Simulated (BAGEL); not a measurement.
# B3LYP/6-31G(d) (density fitting with qzvpp-jkfit, spherical functions) run of C2H4CuF (Cu(C2H4)F)

What is the energy change on altering one bond length of C2H4CuF (Cu(C2H4)F) at B3LYP/6-31G* (density fitting with qzvpp-jkfit, spherical functions)? 

The calculation is run with BAGEL 1.2.2.

6 further runs of the same task are left out: 4 that didn't finish, 2 set aside as unsound or not needed.

## (1) The system as given

The species is C2H4CuF (8 atoms), meant as a singlet with charge 0. As SMILES, `[F][Cu]1<-[CH2]=[CH2]->1`. The shape comes from GFN2-xTB, which is rough for such elements, and wasn't checked as a minimum. This is one conformer, not always the lowest.

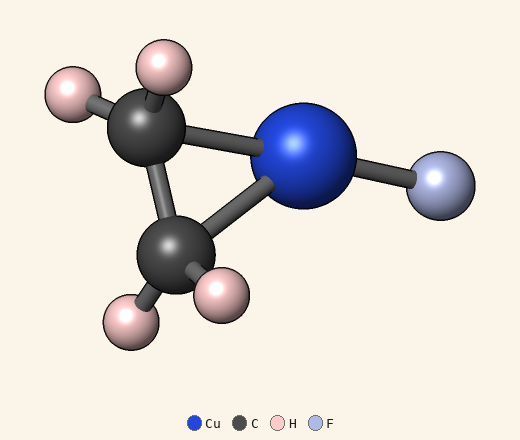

The structure, seen from a chosen angle (copper blue, carbon dark grey, hydrogen pink, fluorine light blue).

## (2) A single-point energy at B3LYP/6-31G(d) (density fitting with qzvpp-jkfit, spherical functions)

input.json

```json
{ "bagel" : [

{
  "title" : "molecule",
  "basis" : "6-31gs.json",
  "df_basis" : "qzvpp-jkfit",
  "angstrom" : true,
  "geometry" : [
    { "atom" : "Cu", "xyz" : [   -0.122660,    0.179040,   -1.258380 ] },
    { "atom" : "C", "xyz" : [   -0.403380,    0.584320,    0.622060 ] },
    { "atom" : "C", "xyz" : [    0.377500,   -0.546980,    0.521750 ] },
    { "atom" : "H", "xyz" : [    0.053710,    1.535520,    0.870870 ] },
    { "atom" : "H", "xyz" : [   -1.454860,    0.494010,    0.871040 ] },
    { "atom" : "H", "xyz" : [   -0.051990,   -1.531250,    0.629570 ] },
    { "atom" : "H", "xyz" : [    1.449420,   -0.494580,    0.631040 ] },
    { "atom" : "F", "xyz" : [    0.152260,   -0.220070,   -2.887960 ] }
  ]
},
{ "title" : "ks", "xc_func" : "b3lyp" },
{ "title" : "print", "file" : "orbitals.molden", "orbitals" : true }

]}
```

The basis set 6-31G* is read from a file made from the Basis Set Exchange's data (not shown).

Started as:

```console
BAGEL_NUM_THREADS=1 BAGEL input.json > input.out
```

What it wrote:

```text
* using 1 threads per process

  ===============================================================
  ===============================================================

  *** Geometry ***

  { "atom" : "Cu", "xyz" : [     -0.231794,      0.338337,     -2.377994 ] },
  { "atom" : "C", "xyz" : [     -0.762278,      1.104205,      1.175523 ] },
  { "atom" : "C", "xyz" : [      0.713372,     -1.033642,      0.985965 ] },
  { "atom" : "H", "xyz" : [      0.101497,      2.901712,      1.645706 ] },
  { "atom" : "H", "xyz" : [     -2.749287,      0.933544,      1.646027 ] },
  { "atom" : "H", "xyz" : [     -0.098247,     -2.893643,      1.189715 ] },
  { "atom" : "H", "xyz" : [      2.739007,     -0.934621,      1.192493 ] },
  { "atom" : "F", "xyz" : [      0.287730,     -0.415872,     -5.457453 ] },

  Number of auxiliary basis functions:      563

  Since a DF basis is specified, we compute 2- and 3-index integrals:
    o Being stored without compression. Storage requirement is 0.032 GB

  Number of basis functions:       84
  Number of electrons      :       54

    * METHOD: MOLECULE                             0.90

  *** Kohn-Sham DFT ***

    * Removing 15283 points whose weight is below 1.00e-10
    * Grid points: 103965

  === Nuclear Repulsion ===
   252.9673625810

       - DIIS with orbital gradients will be used.

  === KS iteration (b3lyp / 6-31gs.json) ===
      0      -1702.90339901          0.12055720           0.98
      1      -1616.14289862          0.21803071           0.94
      2      -1692.13576067          0.13588342           1.03
      3      -1774.28473747          0.13427424           1.08
      4      -1773.63485879          0.13578161           1.10
      5      -1776.62962278          0.13018677           0.95
      6      -1773.19788990          0.13688151           0.95
      7      -1775.06355204          0.15871018           0.88
      8      -1731.45268391          0.20531781           0.81
      9      -1803.91640260          0.14103824           0.87
     10      -1815.88991748          0.07553634           0.87
     11      -1814.75205017          0.08997131           0.88
     12      -1818.15353110          0.03203077           0.97
     13      -1790.37881729          0.15759811           0.75
     14      -1818.47649990          0.02380874           0.90
     15      -1818.51216080          0.02288907           1.04
     16      -1818.71319837          0.00766523           0.85
     17      -1818.73486329          0.00599364           0.97
     18      -1818.74445179          0.00373023           0.89
     19      -1818.75079553          0.00024068           0.93
     20      -1818.75082168          0.00008870           0.97
     21      -1818.75082519          0.00004498           1.00
     22      -1818.75082512          0.00004849           0.88
     23      -1818.75082606          0.00001596           0.94
     24      -1818.75082618          0.00000201           0.95
     25      -1818.75082618          0.00000088           0.88
     26      -1818.75082618          0.00000031           0.94
     27      -1818.75082618          0.00000028           0.85
     28      -1818.75082618          0.00000004           0.97
     29      -1818.75082618          0.00000002           0.98
     30      -1818.75082618          0.00000001           0.94
     31      -1818.75082618          0.00000000           0.86
    * SCF iteration converged.

    * Permanent dipole moment:
           (    0.165667,    -0.240374,    -1.619634) a.u.

    * METHOD: KS                                  31.22

    * METHOD: PRINT                                0.01

  ===============================================================
```

Run time: 33 s. Hardware: 1 thread of Intel Xeon at 2.50GHz (Skylake/Cascade Lake), shared host; peak memory 0.45 GiB.

## (3) The distorted shape

dft.json

```json
{ "bagel": [

{
  "title": "molecule",
  "basis": "6-31gs.json",
  "df_basis": "qzvpp-jkfit",
  "angstrom": true,
  "geometry": [
    { "atom": "Cu", "xyz": [      -0.980245,       0.137118,      -1.345817 ] },
    { "atom": "C", "xyz": [      -1.260965,       0.542398,       0.534623 ] },
    { "atom": "C", "xyz": [      -0.480085,      -0.588902,       0.434313 ] },
    { "atom": "H", "xyz": [      -0.803875,       1.493598,       0.783433 ] },
    { "atom": "H", "xyz": [      -2.312445,       0.452088,       0.783603 ] },
    { "atom": "H", "xyz": [      -0.909575,      -1.573172,       0.542133 ] },
    { "atom": "H", "xyz": [       1.449420,      -0.494580,       0.631040 ] },
    { "atom": "F", "xyz": [      -0.705325,      -0.261992,      -2.975397 ] }
  ]
},

{ "title": "ks", "xc_func": "b3lyp" },

{ "title": "print", "file": "orbitals.molden", "orbitals": true }

]}
```

The basis set 6-31G* is read from a file made from the Basis Set Exchange's data (not shown).

Started as:

```console
BAGEL_NUM_THREADS=1 BAGEL dft.json > dft.out
```

What it wrote:

```text
* using 1 threads per process

  ===============================================================
  ===============================================================

  *** Geometry ***

  { "atom" : "Cu", "xyz" : [     -1.852395,      0.259115,     -2.543226 ] },
  { "atom" : "C", "xyz" : [     -2.382879,      1.024984,      1.010291 ] },
  { "atom" : "C", "xyz" : [     -0.907229,     -1.112863,      0.820733 ] },
  { "atom" : "H", "xyz" : [     -1.519104,      2.822491,      1.480474 ] },
  { "atom" : "H", "xyz" : [     -4.369888,      0.854323,      1.480795 ] },
  { "atom" : "H", "xyz" : [     -1.718848,     -2.972864,      1.024483 ] },
  { "atom" : "H", "xyz" : [      2.739007,     -0.934621,      1.192493 ] },
  { "atom" : "F", "xyz" : [     -1.332871,     -0.495093,     -5.622685 ] },

  Number of auxiliary basis functions:      563

  Since a DF basis is specified, we compute 2- and 3-index integrals:
    o Being stored without compression. Storage requirement is 0.032 GB

  Number of basis functions:       84
  Number of electrons      :       54

    * METHOD: MOLECULE                             1.05

  *** Kohn-Sham DFT ***

    * Removing 14509 points whose weight is below 1.00e-10
    * Grid points: 104739

  === Nuclear Repulsion ===
   249.7586786745

       - DIIS with orbital gradients will be used.

  === KS iteration (b3lyp / 6-31gs.json) ===
      0      -1703.56021641          0.11970499           0.77
      1      -1618.10045716          0.21573730           0.84
      2      -1692.88842089          0.13365676           0.88
      3      -1774.14651795          0.13439751           0.99
      4      -1774.40409227          0.13229545           0.70
      5      -1777.41892750          0.12650908           0.78
      6      -1773.13785267          0.13636798           0.83
      7      -1778.17567228          0.13250849           0.78
      8      -1732.76720140          0.20338510           0.97
      9      -1803.99547165          0.13694165           0.98
     10      -1812.31223698          0.10454172           0.89
     11      -1813.90337282          0.09706006           0.96
     12      -1817.25368882          0.04996143           0.87
     13      -1783.91746738          0.11860724           0.94
     14      -1817.08008205          0.05442504           0.99
     15      -1817.26542279          0.05133602           0.94
     16      -1817.47559497          0.04715922           0.96
     17      -1817.70159438          0.04194345           0.92
     18      -1818.01906930          0.03594212           0.89
     19      -1817.91727368          0.04329167           0.86
     20      -1818.60117734          0.00681047           0.87
     21      -1818.59804128          0.00698773           0.99
     22      -1818.61982231          0.00303450           0.95
     23      -1818.62400448          0.00069928           0.95
     24      -1818.62421475          0.00019968           0.95
     25      -1818.62422635          0.00010903           0.93
     26      -1818.62423344          0.00005708           1.01
     27      -1818.62423481          0.00001127           1.02
     28      -1818.62423486          0.00000992           1.10
     29      -1818.62423491          0.00000290           0.93
     30      -1818.62423492          0.00000138           1.05
     31      -1818.62423492          0.00000070           0.99
     32      -1818.62423492          0.00000020           1.03
     33      -1818.62423492          0.00000023           0.96
     34      -1818.62423492          0.00000004           1.02
     35      -1818.62423492          0.00000007           0.94
     36      -1818.62423492          0.00000001           0.95
    * SCF iteration converged.

    * Permanent dipole moment:
           (    0.476056,    -0.305599,    -1.546910) a.u.

    * METHOD: KS                                  35.79

    * METHOD: PRINT                                0.01

  ===============================================================
```

Run time: 38 s. Hardware: 1 thread of Intel Xeon at 2.50GHz (Skylake/Cascade Lake), shared host; peak memory 0.45 GiB.

## (4) Results

Level: B3LYP/6-31G* (density fitting with qzvpp-jkfit, spherical functions).

| quantity | value |
| --- | --- |
| first shape: total energy | -1818.75083 Eh |
| first shape: dipole moment | 4.18 D |
| first shape: HOMO energy | -6.80 eV |
| first shape: LUMO energy | -1.65 eV |
| first shape: HOMO–LUMO gap | 5.15 eV |
| distorted shape: total energy | -1818.62423 Eh |
| distorted shape: dipole moment | 4.19 D |
| distorted shape: HOMO energy | -6.97 eV |
| distorted shape: LUMO energy | -2.68 eV |
| distorted shape: HOMO–LUMO gap | 4.29 eV |
| energy change with the C3–H7 bond stretched from 1.079 to 1.942 Å | 3.445 eV |

With the C3–H7 bond stretched from 1.079 to 1.942 Å the energy rises by 3.44 eV (79 kcal/mol). The first shape isn't relaxed at this level, so the change isn't measured from a minimum. A restricted reference can't describe the breaking bond well at this length.
